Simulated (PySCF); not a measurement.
C4H8F2OSi

The calculation's input:

```
{"job": {"kind": "uv", "xc": "CAM-B3LYP", "basis": "def2-SVPD", "nstates": 8, "ntriplets": 3}, "charge": 0, "multiplicity": 1}
C     -2.362929    -1.044558    -0.011108
C     -1.152926    -0.208768    -0.295859
C     -1.247568     1.071012    -0.635822
F     -0.144865     1.818959    -0.887773
O      0.009092    -0.874242    -0.173854
Si     1.589206    -0.502458    -0.378638
C      2.173788     0.738983     0.964157
F      3.545519     0.664583     1.122865
H     -2.391245    -1.888307    -0.698011
H     -2.299632    -1.442899     1.000001
H     -3.271985    -0.462048    -0.115777
H     -2.162601     1.625336    -0.743394
H      1.876390     0.040212    -1.701938
H      2.132414    -1.828078    -0.121357
H      1.744992     0.520013     1.947518
H      1.954751     1.781205     0.717578
```

Command:

```sh
OMP_NUM_THREADS=1 python probes_run.py task.json out
```

Geometry: GFN2-xTB.

Level of theory: CAM-B3LYP/def2-SVPD, SCF density, gas phase (PySCF 2.14.0).

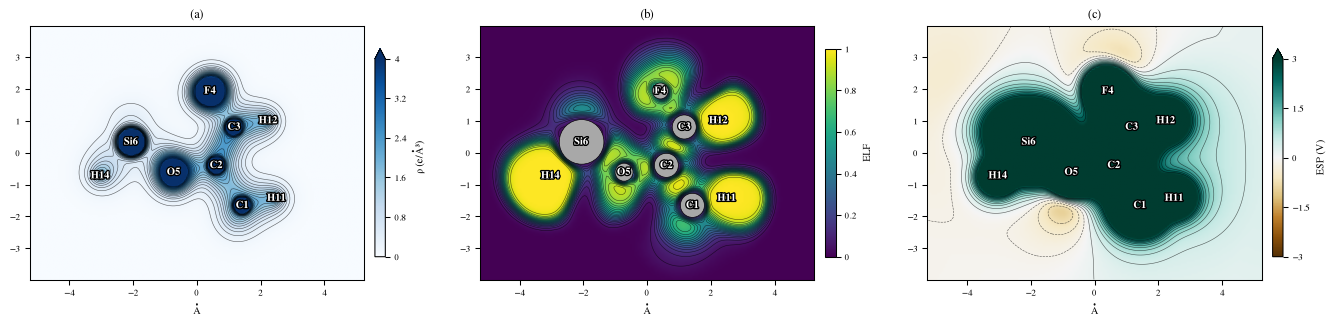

Figure 1. (a) electron density; (b) ELF; (c) molecular electrostatic potential on the plane of atoms C2, O5 and Si6. Grey discs cover the atomic cores in the ELF map.

Interpret the plot.

Answer. The plane passes through C, F, O, Si and H nuclei. C–C (1.33 Å): the density is about 2.4 e/Å³ at the midpoint; the ELF peaks at about 0.95 between the atoms (a short, multiple covalent bond). C–O (1.34 Å): ρ is about 2.4 e/Å³ halfway, with its minimum of 1.9 e/Å³ about 0.5 Å from C; the ELF peaks at about 0.90 between the atoms; a polar covalent bond. C–F (1.36 Å): ρ at the midpoint is about 2.2 e/Å³, with its minimum of 1.6 e/Å³ about 0.5 Å from C; the ELF peaks at about 0.85 between the atoms (a polar covalent bond). Si–O (1.64 Å): ρ is about 1.1 e/Å³ halfway; the ELF peaks at about 0.90 between the atoms; a polar covalent bond. C–H (1.08 Å): ρ at the midpoint is about 2.1 e/Å³; the ELF climbs to about 1 towards the hydrogen, as it does in any bond to H (a covalent bond by its length). The ELF also peaks beside O5 and F4, away from the bonds: lone-pair regions. In this plane, outside the dense part of the molecule, the potential is most negative (−1.0 V) near O5.

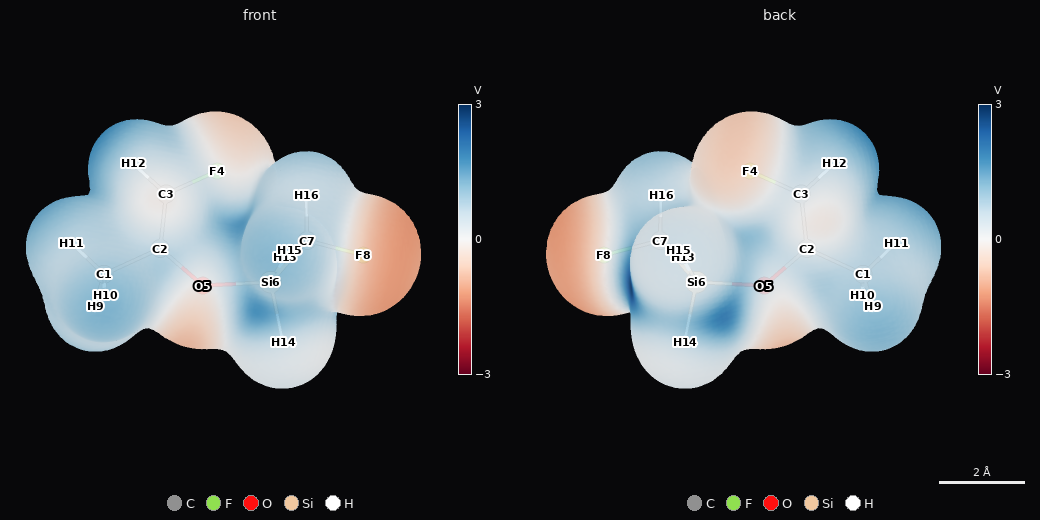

Figure 2. The electrostatic potential painted on the density surface at 0.004 e/bohr³, seen from the front and from behind; the colour scale runs from red (negative) to blue (positive).

Describe the electrostatic potential map.

Answer. The most negative region (about −1.2 V, or −28 kcal/mol for a unit charge) lies over F8, the most positive (about +2.3 V, or +53 kcal/mol for a unit charge) over Si6.

How polar is the molecule by this calculation?

Answer. Its dipole moment is 3.21 D.

Cost: the TDDFT CAM-B3LYP/def2-SVPD run behind this (16 atoms in its input) needed 72 s of wall time on one thread of Arm Neoverse V2, with a peak memory of 1.1 GiB. The host was shared, so the time is rough.
